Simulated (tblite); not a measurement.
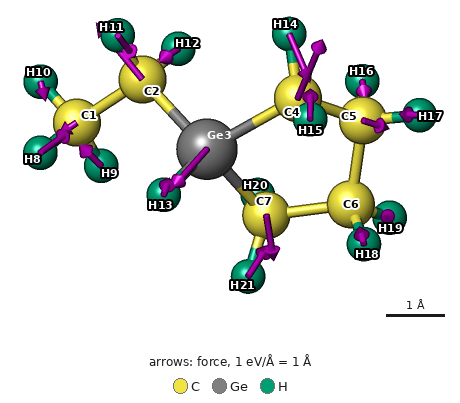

Starting geometry of C6H14Ge with the computed forces as purple arrows. A ball-and-stick model, seen at a tilt.

The calculation used GFN2-xTB geometry optimisation, gas phase (tblite 0.8.0). 

What follows when this structure is relaxed?

Answer. It isn't relaxed: the largest force vector, on C4, is 1.63 eV/Å. The final displacements have little in common with the starting forces (cosine between the two patterns 0.29). The atom that moves furthest after the best rigid fit is H19 (0.25 Å). Largest moves by element: H 0.25 Å, C 0.12 Å, Ge 0.03 Å. Near-neighbour distances that change, for instance: Ge3–C4 1.925 → 1.994 Å, C2–Ge3 1.931 → 1.996 Å, Ge3–C7 1.937 → 1.993 Å, Ge3–H13 1.558 → 1.521 Å. Bond angles that change, for instance: C2–Ge3–H13 114.5° → 109.5°, Ge3–C7–H21 110.7° → 114.9°, Ge3–C4–H14 110.4° → 114.3°. Over 74 geometry steps the energy falls by 7.07 kcal/mol.

Run time: the GFN2-xTB geometry optimisation behind this (21 atoms in its input) took 0.85 s of wall time on one thread of Arm Neoverse N1, with a peak memory of 0.18 GiB. The host was shared, so the time is rough.
